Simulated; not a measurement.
**Na2Y: a trial structure relaxed**

Where does Na2Y go from the start given, MoSi2 (C11b) type (I4/mmm, No. 139)?

Program: an electronic-structure code. Level of theory: DFT PBE, scalar-relativistic, plane waves, PAW. These are calculated values, not measurements.

## Step 1: Starting point

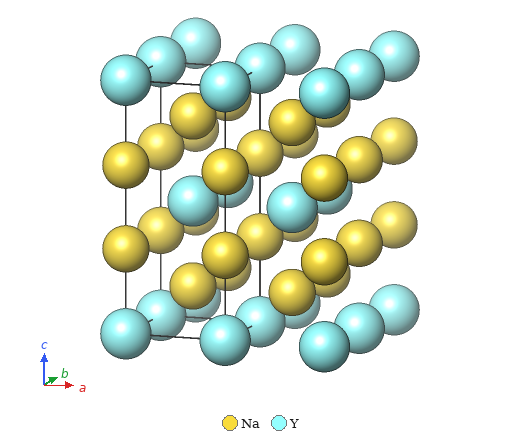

Start, viewed slightly off an axis; sodium yellow, yttrium light teal. 2×2×1 cells are drawn. Atoms on the faces are drawn again on the opposite ones. The cell drawn here is the conventional one.

As a file:

```
Na Y
1.0
    -1.88502    1.88502    4.62420
     1.88502   -1.88502    4.62420
     1.88502    1.88502   -4.62420
Na Y
2 1
Direct
  0.66500 0.66500 0.00000
  0.33500 0.33500 0.00000
  0.00000 0.00000 0.00000
```

## Step 2: A first look at the start

Input file input.yaml:

```yaml
crystal:
  lattice:
    - [-1.8850232728, 1.8850232728, 4.624197716]
    - [1.8850232728, -1.8850232728, 4.624197716]
    - [1.8850232728, 1.8850232728, -4.624197716]
  atoms:
    - { symbol: Na, position: [0.665, 0.665, 0.0] }
    - { symbol: Na, position: [0.335, 0.335, 0.0] }
    - { symbol: "Y", position: [0.0, 0.0, 0.0] }
basis:
  ecutwfc: 420
kpoints:
  mp_grid: { grid: [6, 6, 6] }
hamiltonian:
  xc: pbe
scf:
  occupations: { method: gaussian, width: 0.1 }
  lower_state_search: "off"
output:
  forces: true
  stress: true
  eigenvalues: true
```

Started as:

```sh
$ dft run input.yaml --threads 1 --pin off --max-ram 2560MiB --backend cpu --events-out ev --progress --plain --runs-dir out
```

Output (excerpt; [...] marks lines left out):

```text
[...]
SCF converged after 6 iterations
Free energy (F): -6819.005694 eV
[...]
E sigma→0 (E₀):  -6818.994347 eV
Entropy (-TS):   -0.022694 eV (-7.565 meV/atom)
Fermi energy:    7.967039 eV
[...]
--- Forces (eV/Å), atoms counted from 1 ---
  atom   1  Na     0.00000000     0.00000000     0.48090095
  atom   2  Na     0.00000000     0.00000000    -0.48090095
  atom   3  Y      0.00000000     0.00000000    -0.00000000
[...]
--- Stress (GPa, compression-positive) ---
       13.693013      -0.000000       0.000000
       -0.000000      13.693013      -0.000000
        0.000000      -0.000000      18.942432
  P = ⅓ Tr σ = 15.4428 GPa (154.428 kbar)
--- Band table (eV; the first three rows and the last of 30) ---
  k-point 0: bands = ["-44.1231", "-44.1011", "-34.8740", "-16.1421", "-16.0808", "-16.0808", "-16.0689", "-16.0310", "-16.0310", "-15.0118", "-14.7570", "-14.7570", "3.3066", "7.4451", "7.8937", "10.0852", "10.0852", "10.8833", "11.3956"]
[...]
```

It took 1.8 s on 1 thread of Arm Neoverse V1, shared host; peak memory 0.32 GiB.

From the probe: pressure 15.4 GPa, largest force 0.48 eV/Å, gap on this mesh none (metal). With stress or forces this large, a rough relaxation on a coarse mesh goes ahead of the careful one.

[end of part 1 of 3]
